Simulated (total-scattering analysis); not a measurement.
# Pair distribution function of glassy 59HfO₂–41SiO₂ (mol %)

66 atoms of glassy 59HfO₂–41SiO₂ (mol %) at 300 K were simulated by ab initio molecular dynamics, DFT, PBE, plane waves, PAW, Langevin thermostat, no spin, fixed volume, run in the unnamed code. The density is 5.81 g/cm³, the mean pressure −0.8 GPa. All curves are averages over 1.7 ps. Such a short run of a small cell gives bond lengths well, but not slow rearrangements or the number of rare bonds. How it was made: atoms packed at random with minimum distances, then run at 3200, 1980 and 1060 K in turn at this level with a cheaper basis. A quench of picoseconds leaves more of the melt's disorder than a real glass has.

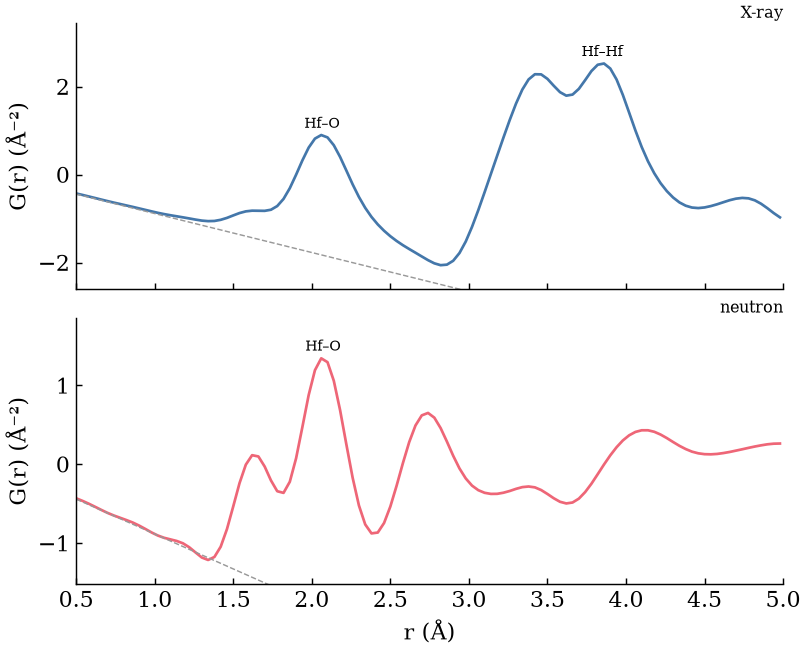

In the X-ray curve the peak at 2.06 Å comes mainly from Hf–O pairs and that at 3.85 Å from Hf–Hf pairs. In the neutron curve the peak at 2.07 Å comes mainly from Hf–O pairs. X-rays bring out Hf–Hf (44 % of their weight at Q = 0, 7 % for neutrons), neutrons O–O (42 % against 6 %). At small r no two atoms meet, and G(r) follows −4πρ₀r (dashed) with ρ₀ = 0.0705 atoms per Å³. Measured curves are checked by that slope. The curves include the broadening of a measurement up to Q = 20 Å⁻¹ with a Lorch window.

Run time: 10 min on 1 × NVIDIA GB200 (shared by up to 3 runs) with 16 threads of Arm Neoverse V2, shared host (unnamed code, dynamics of 1500 steps, PBE, Hf13Si9O44, 66 atoms, k-mesh 1×1×1, cutoff 420 eV).
